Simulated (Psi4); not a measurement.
**Single-point calculation, with input and output: AlNH3O (part 1 of 2)**

AlNH3O, multiplicity 2, SMILES [NH2][Al][OH], computed with MP2/cc-pVQZ-F12, UHF (Psi4 1.11).

The geometry comes from this level: PBE0-D4/def2-TZVP.

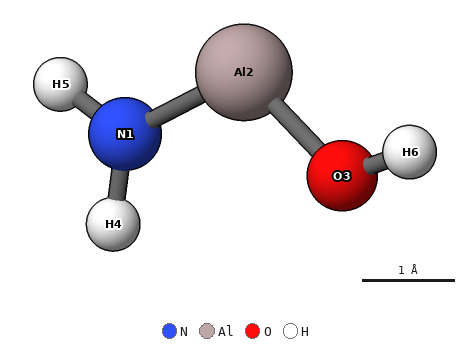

Figure 1. The input geometry (ball-and-stick view, seen at an oblique angle; atoms are numbered from 1 in the order of the input). Sticks mark near contacts.

**Input file (alh3no.in)**
```
memory 1600 mb

molecule molecule1 {
  0 2
  N     -1.74591797     0.45391222    -1.43770364
  Al     1.12476499     1.13629232     0.13360364
  O      2.25652197    -1.16879561     2.08096641
  H     -2.71043418    -1.17843321    -1.24192801
  H     -2.63560103     1.62818803    -2.63956945
  H      3.79022369    -0.99229519     3.01751468
  units bohr
  symmetry c1
}

set {
  basis cc-pVQZ-F12
  reference uhf
  puream true
  scf_type df
  num_frozen_docc 7
  maxiter 100
}

e_tot, wfn = energy("mp2", return_wfn=True)
```

Run as:
```bash
psi4 alh3no.in alh3no.out -n 1
```

**What the program printed**
```
Psi4 1.11 release

   => Loading Basis Set <=

    Name: CC-PVQZ-F12
    Role: ORBITAL
    Keyword: BASIS

         ---------------------------------------------------------
                                   SCF
                              UHF Reference
                        1 Threads,   1525 MiB Core
         ---------------------------------------------------------

  ==> Geometry <==

    Molecular point group: c1
    Full point group: C1

    Geometry (in Bohr), charge = 0, multiplicity = 2:

       Center              X                  Y                   Z               Mass
    ------------   -----------------  -----------------  -----------------  -----------------
         N           -2.419626956401     0.157701880528    -1.702468689717    14.003074004430
         AL           0.451056003599     0.840081980528    -0.131161409717    26.981538530000
         O            1.582812983599    -1.465005949472     1.816201360283    15.994914619570
         H           -3.384143166401    -1.474643549472    -1.506693059717     1.007825032230
         H           -3.309310016401     1.331977690528    -2.904334499717     1.007825032230
         H            3.116514703599    -1.288505529472     2.752749630283     1.007825032230

  Running in c1 symmetry.

  Rotational constants: A =      1.20143  B =      0.21392  C =      0.18159 [cm^-1]
  Rotational constants: A =  36018.08456  B =   6413.10813  C =   5443.82225 [MHz]
  Nuclear repulsion =   93.731213377113235

  Charge       = 0
  Multiplicity = 2
  Electrons    = 31
  Nalpha       = 16
  Nbeta        = 15

  ==> Algorithm <==

  SCF Algorithm Type is DF.
  DIIS enabled.
  MOM disabled.
  Fractional occupation disabled.
  Guess Type is SAD.
  Energy threshold   = 1.00e-08
  Density threshold  = 1.00e-08
  Integral threshold = 1.00e-12

  ==> Primary Basis <==

  Basis Set: CC-PVQZ-F12
    Blend: CC-PVQZ-F12
    Number of shells: 108
    Number of basis functions: 372
    Number of Cartesian functions: 463
    Spherical Harmonics?: true
    Max angular momentum: 4

   => Loading Basis Set <=

    Name: (CC-PVQZ-F12 AUX)
    Role: JKFIT
    Keyword: DF_BASIS_SCF

  ==> Integral Setup <==

  DFHelper Memory: AOs need 0.758 GiB; user supplied 1.118 GiB.
  SCF_SUBTYPE=INCORE selected. In-core MEM_DF algorithm will be used.
  Using in-core AOs.

  ==> MemDFJK: Density-Fitted J/K Matrices <==

    J tasked:                   Yes
    K tasked:                   Yes
    wK tasked:                   No
    Memory [MiB]:              1144
    Algorithm:                 Core
    Schwarz Cutoff:           1E-12
    Mask sparsity (%):       4.2490
    Fitting Condition:        1E-10

   => Auxiliary Basis Set <=

  Basis Set: (CC-PVQZ-F12 AUX)
    Blend: CC-PV5Z-JKFIT
    Number of shells: 158
    Number of basis functions: 722
    Number of Cartesian functions: 1041
    Spherical Harmonics?: true
    Max angular momentum: 6

  Minimum eigenvalue in the overlap matrix is 5.4675080152E-06.
  Reciprocal condition number of the overlap matrix is 5.3501285771E-07.
    Using symmetric orthogonalization.

  ==> Pre-Iterations <==

  SCF Guess: Superposition of Atomic Densities via on-the-fly atomic UHF (no occupation information).

   -------------------------
    Irrep   Nso     Nmo
   -------------------------
     A        372     372
   -------------------------
    Total     372     372
   -------------------------

  ==> Iterations <==

                           Total Energy        Delta E     RMS |[F,P]|

   @DF-UHF iter SAD:  -371.89312350274918   -3.71893e+02   0.00000e+00
   @DF-UHF iter   1:  -372.86909724198699   -9.75974e-01   2.11389e-03 DIIS/ADIIS
   @DF-UHF iter   2:  -373.01437987457149   -1.45283e-01   1.48906e-03 DIIS/ADIIS
   @DF-UHF iter   3:  -373.12571558522291   -1.11336e-01   1.23261e-04 DIIS/ADIIS
   @DF-UHF iter   4:  -373.12794676610923   -2.23118e-03   5.26602e-05 DIIS
   @DF-UHF iter   5:  -373.12834800134351   -4.01235e-04   1.94878e-05 DIIS
   @DF-UHF iter   6:  -373.12842325893735   -7.52576e-05   6.59336e-06 DIIS
   @DF-UHF iter   7:  -373.12843711163578   -1.38527e-05   2.22488e-06 DIIS
   @DF-UHF iter   8:  -373.12843877055656   -1.65892e-06   7.58089e-07 DIIS
   @DF-UHF iter   9:  -373.12843892117792   -1.50621e-07   2.76737e-07 DIIS
   @DF-UHF iter  10:  -373.12843894160767   -2.04298e-08   1.00358e-07 DIIS
   @DF-UHF iter  11:  -373.12843894476242   -3.15475e-09   4.64439e-08 DIIS
   @DF-UHF iter  12:  -373.12843894557142   -8.08996e-10   2.36013e-08 DIIS
   @DF-UHF iter  13:  -373.12843894582568   -2.54261e-10   8.50597e-09 DIIS
  Energy and wave function converged.

  ==> Post-Iterations <==

   @Spin Contamination Metric:   2.548428294E-03
   @S^2 Expected:                7.500000000E-01
   @S^2 Observed:                7.525484283E-01
   @S   Expected:                5.000000000E-01
   @S   Observed:                5.000000000E-01

    Orbital Energies [Eh]
    ---------------------

    Alpha Occupied:

       1A    -58.469051     2A    -20.530535     3A    -15.521376
       4A     -4.883310     5A     -3.199824     6A     -3.195923
       7A     -3.194115     8A     -1.301578     9A     -1.106216
      10A     -0.680695    11A     -0.637208    12A     -0.577205
      13A     -0.533249    14A     -0.494846    15A     -0.397014
      16A     -0.310904

    Alpha Virtual:

      17A      0.022446    18A      0.024593    19A      0.027260
      20A      0.034917    21A      0.071188    22A      0.084678
      23A      0.088952    24A      0.093550    25A      0.109799
      26A      0.115548    27A      0.130502    28A      0.141566
      29A      0.145727    30A      0.169439    31A      0.192757
      32A      0.205904    33A      0.215021    34A      0.225836
      35A      0.239534    36A      0.253954    37A      0.269238
      38A      0.295018    39A      0.307032    40A      0.324104
      41A      0.347732    42A      0.365108    43A      0.395230
      44A      0.415982    45A      0.420645    46A      0.440852
      47A      0.450754    48A      0.456973    49A      0.473804
      50A      0.493777    51A      0.498526    52A      0.515963
      53A      0.521562    54A      0.537196    55A      0.546900
      56A      0.558951    57A      0.569617    58A      0.571684
      59A      0.589381    60A      0.608720    61A      0.619195
      62A      0.640312    63A      0.642662    64A      0.648346
      65A      0.692455    66A      0.693889    67A      0.736547
      68A      0.736595    69A      0.747822    70A      0.753884
      71A      0.765964    72A      0.792132    73A      0.793354
      74A      0.819816    75A      0.846806    76A      0.856848
      77A      0.859969    78A      0.870086    79A      0.874826
      80A      0.888379    81A      0.928973    82A      0.931655
      83A      0.954837    84A      0.986776    85A      1.000456
      86A      1.030777    87A      1.054459    88A      1.084360
      89A      1.089446    90A      1.099338    91A      1.146839
      92A      1.166382    93A      1.206049    94A      1.232053
      95A      1.262673    96A      1.272067    97A      1.273811
      98A      1.298536    99A      1.303936   100A      1.307286
     101A      1.330059   102A      1.370971   103A      1.387997
     104A      1.392715   105A      1.411511   106A      1.452228
     107A      1.463794   108A      1.496597   109A      1.509893
     110A      1.522146   111A      1.533440   112A      1.553273
     113A      1.574268   114A      1.604452   115A      1.604894
     116A      1.625667   117A      1.644075   118A      1.654079
     119A      1.706669   120A      1.736003   121A      1.754107
     122A      1.773352   123A      1.794431   124A      1.819543
     125A      1.842874   126A      1.858940   127A      1.885769
     128A      1.909690   129A      1.928488   130A      1.948567
     131A      1.959606   132A      1.996255   133A      2.011936
     134A      2.018664   135A      2.055193   136A      2.056014
     137A      2.070991   138A      2.092452   139A      2.152957
     140A      2.157738   141A      2.186387   142A      2.216957
     143A      2.224008   144A      2.233435   145A      2.246534
     146A      2.255217   147A      2.264856   148A      2.298460
     149A      2.352961   150A      2.368020   151A      2.375309
     152A      2.399345   153A      2.413147   154A      2.448554
     155A      2.465155   156A      2.483466   157A      2.488218
     158A      2.578566   159A      2.581912   160A      2.610914
     161A      2.637087   162A      2.660218   163A      2.662933
     164A      2.682516   165A      2.694852   166A      2.739134
     167A      2.758619   168A      2.765065   169A      2.822254
     170A      2.835110   171A      2.850772   172A      2.859362
     173A      2.887224   174A      2.920850   175A      2.932901
     176A      2.946012   177A      2.946408   178A      2.987122
     179A      3.045330   180A      3.060695   181A      3.094314
     182A      3.095703   183A      3.122847   184A      3.145105
     185A      3.151546   186A      3.168420   187A      3.218011
     188A      3.230913   189A      3.233598   190A      3.285201
     191A      3.294388   192A      3.366383   193A      3.436237
     194A      3.438517   195A      3.447928   196A      3.467773
     197A      3.477537   198A      3.509908   199A      3.524435
     200A      3.532739   201A      3.542877   202A      3.597733
     203A      3.629543   204A      3.688422   205A      3.694065
     206A      3.749967   207A      3.761370   208A      3.783234
     209A      3.819762   210A      3.864891   211A      3.885352
     212A      3.908806   213A      3.929381   214A      3.961778
     215A      4.015148   216A      4.051122   217A      4.074154
     218A      4.185909   219A      4.199436   220A      4.247001
     221A      4.277113   222A      4.289243   223A      4.305283
     224A      4.440115   225A      4.453953   226A      4.507381
     227A      4.553335   228A      4.600554   229A      4.651666
     230A      4.653713   231A      4.737987   232A      4.752749
     233A      4.783212   234A      4.816866   235A      4.874368
     236A      4.929077   237A      4.961238   238A      5.044238
     239A      5.074533   240A      5.100645   241A      5.130449
     242A      5.250656   243A      5.255826   244A      5.298829
     245A      5.337208   246A      5.351920   247A      5.385401
     248A      5.426725   249A      5.469463   250A      5.475892
     251A      5.504505   252A      5.523657   253A      5.577872
     254A      5.610885   255A      5.621970   256A      5.660393
     257A      5.758986   258A      5.880209   259A      6.018085
     260A      6.119304   261A      6.137739   262A      6.147000
     263A      6.253730   264A      6.265303   265A      6.401224
     266A      6.464049   267A      6.481717   268A      6.494999
     269A      6.545166   270A      6.637076   271A      6.644850
     272A      6.821077   273A      6.872368   274A      7.002248
     275A      7.138976   276A      7.312486   277A      7.315323
     278A      7.596897   279A      7.899641   280A      8.265224
     281A      8.278571   282A      8.334321   283A      8.365546
     284A      8.399908   285A      8.460750   286A      8.530720
     287A      8.589375   288A      8.743943   289A      8.939074
     290A      9.237470   291A      9.255401   292A      9.271935
     293A      9.318838   294A      9.341991   295A      9.364993
     296A      9.397868   297A      9.445445   298A      9.477565
     299A      9.513311   300A      9.591772   301A      9.609216
     302A      9.689200   303A      9.760284   304A      9.786661
     305A     10.066725   306A     10.189754   307A     10.219434
     308A     10.331502   309A     10.769577   310A     10.841524
     311A     11.005132   312A     11.234117   313A     11.494512
     314A     11.908919   315A     12.094930   316A     12.358174
     317A     12.457134   318A     12.587759   319A     12.621095
     320A     12.660299   321A     12.733000   322A     12.740843
     323A     12.875876   324A     12.878522   325A     12.892768
     326A     12.995662   327A     13.180777   328A     13.263861
     329A     13.437255   330A     13.657265   331A     13.851646
     332A     14.040140   333A     14.157180   334A     14.575954
     335A     14.673968   336A     14.694539   337A     14.791472
     338A     15.135689   339A     15.239248   340A     15.408403
     341A     16.414225   342A     16.417109   343A     16.521480
     344A     16.579987   345A     16.596590   346A     16.657600
     347A     16.872892   348A     17.059179   349A     17.471011
     350A     18.215798   351A     22.566643   352A     22.669980
     353A     23.030005   354A     23.219942   355A     23.406208
     356A     28.057668   357A     28.089870   358A     28.393051
     359A     28.597204   360A     29.426883   361A     35.192503
     362A     35.874741   363A     36.615717   364A     36.724360
     365A     46.349960   366A     46.971232   367A     47.778673
```

The Psi4 run behind this (6 atoms in its input) needed 29 s of wall time on one thread of AMD EPYC 7B13 (Zen 3). The host was shared, so the time is rough.
